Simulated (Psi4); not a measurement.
# Property calculation of GaH3

The run: property calculation of GaH3. Method and program: M06-L/pcseg-0, RKS (Psi4 1.11).

The geometry comes from this level: PBE0-D4/def2-TZVP.

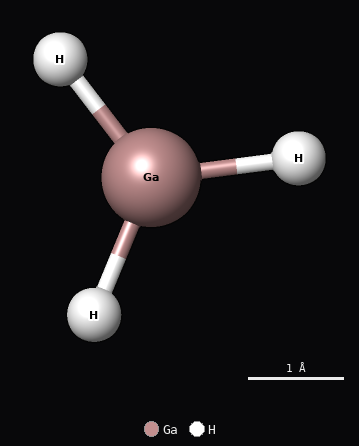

**Figure 1.** The structure as given in the input (ball-and-stick view, seen on its broad side). Sticks mark near contacts. Bond lengths as drawn: Ga–H 1.57 Å.

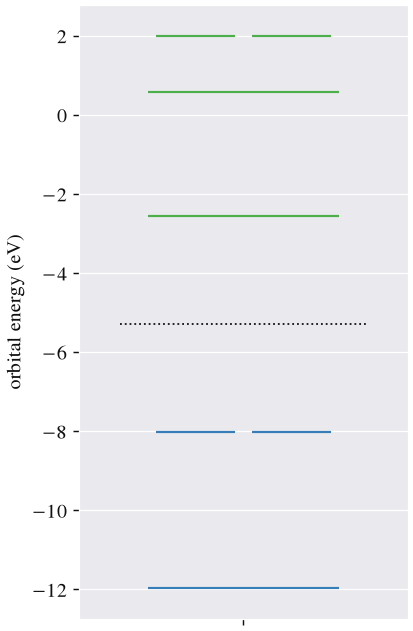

**Figure 2.** Orbital energies near the frontier; the dotted line parts filled from empty levels, and levels within 0.02 eV of each other stand side by side. Highest filled −8.02 eV, lowest empty −2.56 eV, 5.46 eV apart.

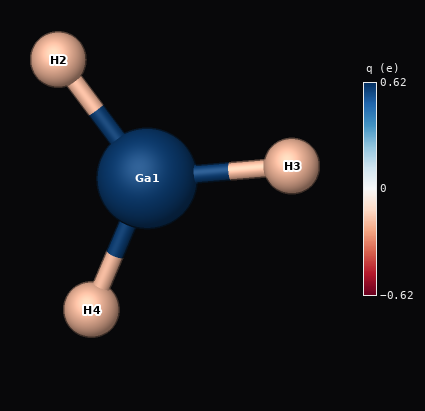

**Figure 3.** Mulliken charges, as the colour of each atom (ball-and-stick view, seen at a tilt; atoms are numbered from 1 in the order of the input; Mulliken charges depend strongly on the basis). By element: Ga +0.59 and H −0.20 e.

The input that produced these results follows, with the program's output.

### The input (run.py)
```python
import psi4

psi4.set_memory(1600000000)
psi4.set_num_threads(1)
psi4.set_output_file('gah3.out', False)

molecule = psi4.geometry("""
Ga     0.02532233    -0.02815692    -0.00869274
H      2.36669300     0.64968784     1.67750988
H     -1.04331779    -2.79263727    -0.01833034
H     -1.24419568     2.05734483    -1.68884824
units au
symmetry c1
""")

psi4.set_options({
    'basis': 'pcseg-0',
    'reference': 'rks',
    'puream': True,
    'scf_type': 'pk',
    'dft_radial_points': 99,
    'dft_spherical_points': 590,
})

result, w = psi4.energy('m06-l', molecule=molecule, return_wfn=True)
psi4.oeprop(w, 'DIPOLE', 'QUADRUPOLE', 'MULLIKEN_CHARGES', 'LOWDIN_CHARGES')
print('E =', round(result, 9))
```

Launched with:
```bash
python run.py
```

### The program's output
```
Psi4 1.11 release

   => Loading Basis Set <=

    Name: PCSEG-0
    Role: ORBITAL
    Keyword: BASIS

         ---------------------------------------------------------
                                   SCF
                              RKS Reference
                        1 Threads,   1525 MiB Core
         ---------------------------------------------------------

  ==> Geometry <==

    Molecular point group: c1
    Full point group: C1

    Geometry (in Bohr), charge = 0, multiplicity = 1:

       Center              X                  Y                   Z               Mass
    ------------   -----------------  -----------------  -----------------  -----------------
         GA          -0.000044999598     0.000015882244     0.000050293585    68.925573500000
         H            2.341325670402     0.677860642244     1.686252913585     1.007825032230
         H           -1.068685119598    -2.764464467756    -0.009587306415     1.007825032230
         H           -1.269563009598     2.085517632244    -1.680105206415     1.007825032230

  Running in c1 symmetry.

  Rotational constants: A =      4.53335  B =      4.53309  C =      2.26661 [cm^-1]
  Rotational constants: A = 135906.45343  B = 135898.64251  C =  67951.31418 [MHz]
  Nuclear repulsion =   31.962558418829840

  Charge       = 0
  Multiplicity = 1
  Electrons    = 34
  Nalpha       = 17
  Nbeta        = 17

  ==> Algorithm <==

  SCF Algorithm Type is PK.
  DIIS enabled.
  MOM disabled.
  Fractional occupation disabled.
  Guess Type is SAD.
  Energy threshold   = 1.00e-06
  Density threshold  = 1.00e-06
  Integral threshold = 1.00e-12

  ==> Primary Basis <==

  Basis Set: PCSEG-0
    Blend: PCSEG-0
    Number of shells: 16
    Number of basis functions: 28
    Number of Cartesian functions: 29
    Spherical Harmonics?: true
    Max angular momentum: 2

  ==> DFT Potential <==

   => LibXC <=

    Version 7.1.2

   => Composite Functional: M06-L <=

    M06-L Meta-GGA XC Functional

    Deriv               =              1
    GGA                 =           TRUE
    Meta                =           TRUE

    Exchange Hybrid     =          FALSE
    MP2 Hybrid          =          FALSE

   => Exchange Functionals <=

    1.0000   XC_MGGA_X_M06_L

   => Correlation Functionals <=

    1.0000   XC_MGGA_C_M06_L

   => LibXC Density Thresholds  <==

    XC_MGGA_C_M06_L:  1.00E-12
    XC_MGGA_X_M06_L:  1.00E-15

   => Molecular Quadrature <=

    Radial Scheme          =       TREUTLER
    Pruning Scheme         =           NONE
    Nuclear Scheme         =       TREUTLER

    Blocking Scheme        =         OCTREE
    BS radius alpha        =              1
    Pruning alpha          =              1
    Radial Points          =             99
    Spherical Points       =            590
    Total Points           =         222802
    Total Blocks           =           1647
    Max Points             =            256
    Max Functions          =             28
    Weights Tolerance      =       1.00E-15

  ==> Integral Setup <==

  Using in-core PK algorithm.
   Calculation information:
      Number of atoms:                   4
      Number of AO shells:              16
      Number of primitives:             32
      Number of atomic orbitals:        29
      Number of basis functions:        28

      Integral cutoff                 1.00e-12
      Number of threads:                 1

  Performing in-core PK
  Using 165242 doubles for integral storage.
  We computed 9316 shell quartets total.
  Whereas there are 9316 unique shell quartets.

  ==> DiskJK: Disk-Based J/K Matrices <==

    J tasked:                  Yes
    K tasked:                   No
    wK tasked:                  No
    Memory [MiB]:              766
    Schwarz Cutoff:          1E-12

  Cached 100.0% of DFT collocation blocks in 0.369 [GiB].

  Minimum eigenvalue in the overlap matrix is 4.8184084208E-02.
  Reciprocal condition number of the overlap matrix is 1.4153732793E-02.
    Using symmetric orthogonalization.

  ==> Pre-Iterations <==

  SCF Guess: Superposition of Atomic Densities via on-the-fly atomic UHF (no occupation information).

   -------------------------
    Irrep   Nso     Nmo
   -------------------------
     A         28      28
   -------------------------
    Total      28      28
   -------------------------

  ==> Iterations <==

                        Total Energy        Delta E     RMS |[F,P]|

   @RKS iter SAD: -1920.50572562505045   -1.92051e+03   0.00000e+00
   @RKS iter   1: -1923.32346348816759   -2.81774e+00   4.30254e-02 ADIIS/DIIS
   @RKS iter   2: -1923.51296985054091   -1.89506e-01   4.11649e-02 ADIIS/DIIS
   @RKS iter   3: -1924.09118943792100   -5.78220e-01   2.81602e-03 ADIIS/DIIS
   @RKS iter   4: -1924.09326984049494   -2.08040e-03   3.82015e-04 ADIIS/DIIS
   @RKS iter   5: -1924.09336814294397   -9.83024e-05   3.79407e-05 DIIS
   @RKS iter   6: -1924.09336905129271   -9.08349e-07   1.27277e-06 DIIS
   @RKS iter   7: -1924.09336905227156   -9.78844e-10   7.12507e-08 DIIS
  Energy and wave function converged.

  ==> Post-Iterations <==

   Electrons on quadrature grid:
      Ntotal   =   33.9999998139 ; deviation = -1.861e-07

    Orbital Energies [Eh]
    ---------------------

    Doubly Occupied:

       1A   -371.682542     2A    -45.320378     3A    -40.477554
       4A    -40.474074     5A    -40.474074     6A     -5.421473
       7A     -3.761220     8A     -3.750879     9A     -3.750879
      10A     -0.768276    11A     -0.761519    12A     -0.761518
      13A     -0.759848    14A     -0.759847    15A     -0.439357
      16A     -0.294840    17A     -0.294822

    Virtual:

      18A     -0.094010    19A      0.021520    20A      0.072911
      21A      0.072927    22A      0.162334    23A      0.565617
      24A      0.565631    25A      0.692683    26A      0.727370
      27A      0.842705    28A      0.842753

    Final Occupation by Irrep:
              A
    DOCC [    17 ]
    NA   [    17 ]
    NB   [    17 ]

  @RKS Final Energy: -1924.09336905227156

   => Energetics <=

    Nuclear Repulsion Energy =             31.9625584188298397
    One-Electron Energy =               -2745.8805641468179601
    Two-Electron Energy =                 865.7618373800020208
    DFT Exchange-Correlation Energy =     -75.9372007042851749
    Empirical Dispersion Energy =           0.0000000000000000
    VV10 Nonlocal Energy =                  0.0000000000000000
    Total Energy =                      -1924.0933690522715551

Computation Completed

Properties will be evaluated at   0.000000,   0.000000,   0.000000 [a0]

Properties computed using the SCF density matrix

 Multipole Moments:

 ------------------------------------------------------------------------------------
     Multipole            Electronic (a.u.)      Nuclear  (a.u.)        Total (a.u.)
 ------------------------------------------------------------------------------------

 L = 1.  Multiply by 2.5417464519 to convert [e a0] to [Debye]
 Dipole X            :         -0.0026420            0.0016826           -0.0009594
 Dipole Y            :          0.0009483           -0.0005938            0.0003544
 Dipole Z            :          0.0029277           -0.0018805            0.0010472
 Magnitude           :                                                    0.0014638

 ------------------------------------------------------------------------------------

	total time  =          5 seconds =       0.08 minutes

Properties will be evaluated at   0.000000,   0.000000,   0.000000 [a0]
OEProp: No title given, name of density matrix used for the following properties is 'SCF density'

 Multipole Moments:

 ------------------------------------------------------------------------------------
     Multipole            Electronic (a.u.)      Nuclear  (a.u.)        Total (a.u.)
 ------------------------------------------------------------------------------------

 L = 1.  Multiply by 2.5417464519 to convert [e a0] to [Debye]
 Dipole X            :         -0.0026420            0.0016826           -0.0009594
 Dipole Y            :          0.0009483           -0.0005938            0.0003544
 Dipole Z            :          0.0029277           -0.0018805            0.0010472
 Magnitude           :                                                    0.0014638

 L = 2.  Multiply by 1.3450342976 to convert [e a0^2] to [Debye ang]
 Quadrupole XX       :        -23.6169872            8.2356841          -15.3813031
 Quadrupole XY       :         -2.6443499            1.8937385           -0.7506114
 Quadrupole XZ       :         -8.5058748            6.0913124           -2.4145624
 Quadrupole YY       :        -29.5033400           12.4511426          -17.0521974
 Quadrupole YZ       :          3.2596752           -2.3343408            0.9253344
 Quadrupole ZZ       :        -20.0291295            5.6662944          -14.3628351
 Traceless XX        :          0.7661650           -0.5486896            0.2174754
 Traceless YY        :         -5.1201878            3.6667689           -1.4534189
 Traceless ZZ        :          4.3540228           -3.1180793            1.2359435

 ------------------------------------------------------------------------------------
  Mulliken Charges: (a.u.)
   Center  Symbol    Alpha    Beta     Spin     Total
       1    GA    15.20695 15.20695  0.00000  0.58611
       2     H     0.59768  0.59768  0.00000 -0.19536
       3     H     0.59769  0.59769  0.00000 -0.19538
       4     H     0.59769  0.59769  0.00000 -0.19537

   Total alpha = 17.00000, Total beta = 17.00000, Total charge =  0.00000

  Lowdin Charges: (a.u.)
   Center  Symbol    Alpha    Beta     Spin     Total
       1    GA    15.25257 15.25257  0.00000  0.49486
       2     H     0.58248  0.58248  0.00000 -0.16495
       3     H     0.58248  0.58248  0.00000 -0.16496
       4     H     0.58248  0.58248  0.00000 -0.16495

  Total alpha = 17.00000, Total beta = 17.00000, Total charge = -0.00000
```

### Standard output
```
E = -1924.093369052
```

### Key numbers

```csv
quantity,value
outcome,converged
total energy,−1924.093369 hartree
basis functions,28
HOMO,−8.02 eV
LUMO,−2.56 eV
dipole moment,0.00 D
hardware,"1 thread of Intel Xeon @ 2.60GHz (Ice Lake), 24 GiB of memory available, shared host"
wall time,6.3 s
peak memory,0.61 GiB
```
